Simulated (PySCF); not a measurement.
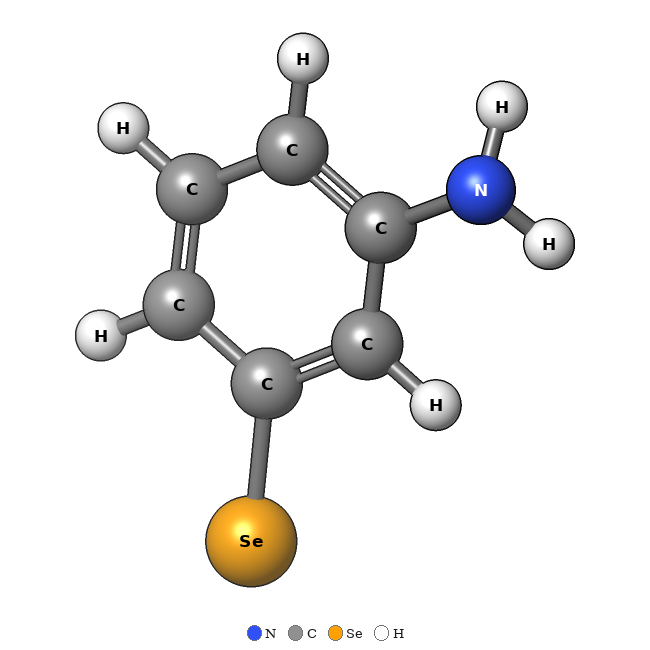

Charge −1, singlet. The geometry was computed by an optimisation with GFN2-xTB. No frequency run is at hand to confirm it as a minimum. Level of theory: CAM-B3LYP/def2-SVPD, gas phase (PySCF 2.14.0).

**Give the HOMO energy (Kohn–Sham orbital) at this level.**

−1.56 eV.

**What is the mean static polarisability?**

134.4 bohr³.

The geometry is semi-empirical. Around Se such bond lengths and angles can be off by a tenth of an ångström or more and by several degrees, and values that hang on the shape move with them.

Run time: a run of the TDDFT CAM-B3LYP/def2-SVPD calculation behind this (14 atoms in its input) took 58 s on one thread of Arm Neoverse V1, with a peak memory of 1 GiB. The host was shared with other jobs.
